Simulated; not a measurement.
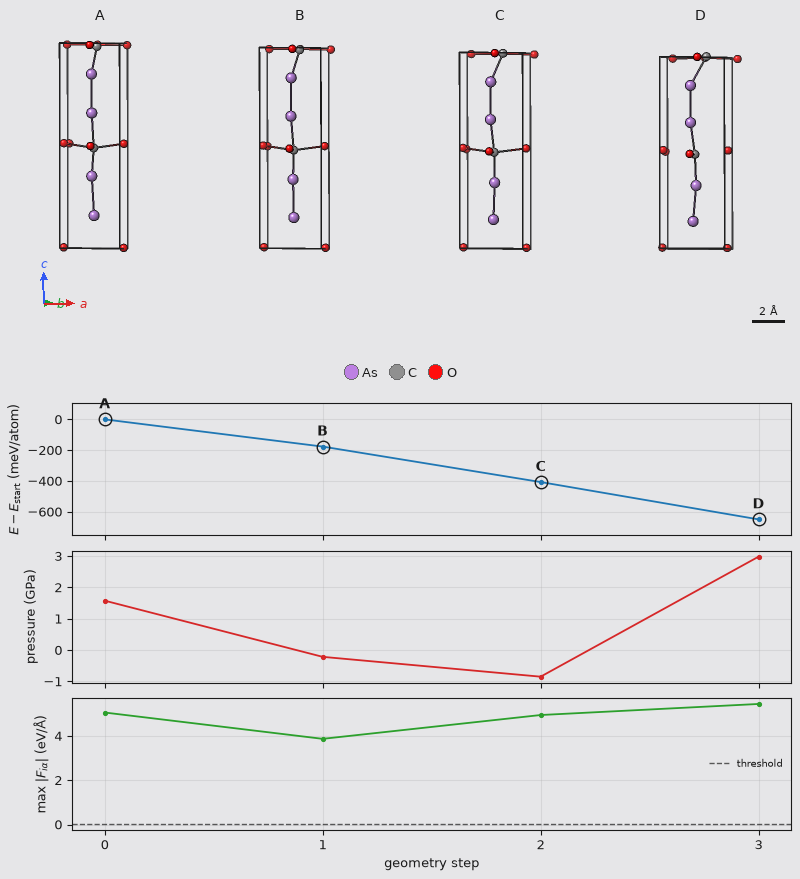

Frames of a relaxation of crystalline As$_{2}$CO$_{3}$ (a generated structure, set up in P1) (coarse preliminary run), marked on the history of the run. A ball-and-stick model of the cell of the calculation, seen from a free direction.

These are results of DFT PBE, scalar-relativistic, plane waves, PAW, not measurements. Set-up: plane-wave cutoff 420 eV; k-point mesh 6 × 6 × 2; occupations gaussian; smearing width 0.2 eV; no spin polarisation; cell and atoms relaxed; force threshold 0.025 eV/Å; at most 60 steps.

Question: Describe the path.

Answer: The run was cut off at its time limit before the relaxation converged, so the last structure is only a point on the way. A C atom moves most relative to the cell: 0.57 Å roughly along [3 3 1]. Largest moves by element: C 0.57 Å, O 0.53 Å, As 0.40 Å. The drawn cell changes as follows: a 3.803 → 4.107 Å (+8.0 %), b 3.857 → 3.883 Å (+0.7 %), c 12.895 → 12.036 Å (−6.7 %), α 90.9° → 93.0°, β 90.5° → 90.2°, γ 90.1° → 90.3°; the volume changes by +1.4 %. Some distances before and after: As–O 2.822 → 2.363 Å, C–O 1.818 → 1.373 Å, C–O 1.716 → 1.292 Å, C–O 1.819 → 1.414 Å. Among the angles between lasting bonds that change: As–C–As 162.9° → 112.7°, As–As–C 171.7° → 135.6°, As–C–O 85.9° → 112.0°. The space group stays P1 (No. 1). Over 3 geometry steps the energy falls by 649 meV per atom. Largest force component: 5.1 eV/Å at the start, 5.4 eV/Å at the end. Pressure: 1.58 GPa at the start and 2.98 GPa at the end. From step 0 to 1: an O atom moves most (0.20 Å), volume +0.6 %, energy −177 meV per atom. From step 1 to 2: a C atom moves most (0.20 Å), volume +0.4 %, energy −230 meV per atom. From step 2 to 3: a C atom moves most (0.20 Å), volume +0.3 %, energy −243 meV per atom.

Limits of the set-up: layers or molecules are held without a dispersion correction, so their spacing is unreliable.

Time and hardware: the PBE cell relaxation behind this (12 atoms in its input) was stopped at its time limit after 9.6 min of wall time on one thread of Arm Neoverse N1, with a peak memory of 0.64 GiB. Command: `dft run input.yaml --threads 1 --pin off --max-ram 2560MiB --backend cpu --events-out ev --progress --plain --runs-dir out`. The host was shared, so the time is rough. The program was a development build.
